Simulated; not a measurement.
```sh
dft run in.yaml --threads 2 --pin off --events-out ev --progress --plain --max-ram 4352MiB
```

```yaml
crystal:
  periodic: [false, false, false]
  atoms:
    - {symbol: F, position_ang: [-0.014278, -0.427146, 4.738681]}
    - {symbol: Mg, position_ang: [0.229063, -0.259515, 1.042337]}
    - {symbol: Mg, position_ang: [0.457517, -0.097739, -2.494637]}
    - {symbol: H, position_ang: [0.046983, -0.385109, 3.812548]}
basis:
  gaussian: {orbitals: def2-TZVPP}
hamiltonian: {xc: {name: wB97M-V}}
```

Describe the molecule in this file.

Formula FHMg₂. Judged by distances it falls into 3 fragments: HF, Mg, Mg. The point group is C∞v. All atoms lie on one line.

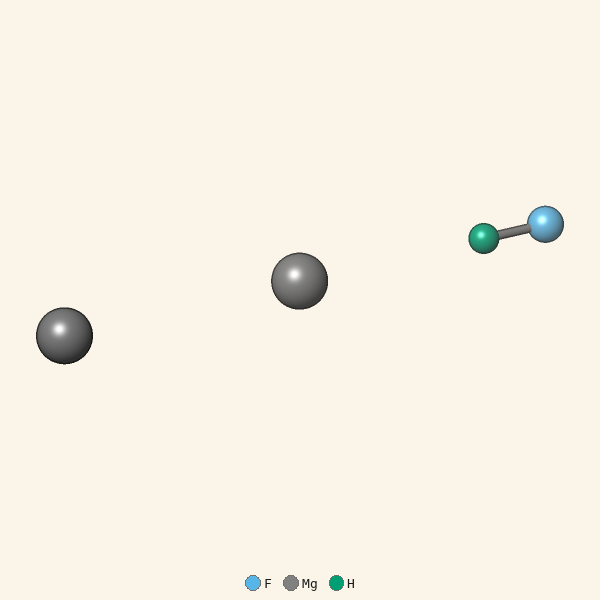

Cost: the wB97M-V/def2-TZVPP run behind this (4 atoms in its input) took 4.4 s (wall time) on 2 threads of Arm Neoverse V1. The host was shared, and the program was a development build.
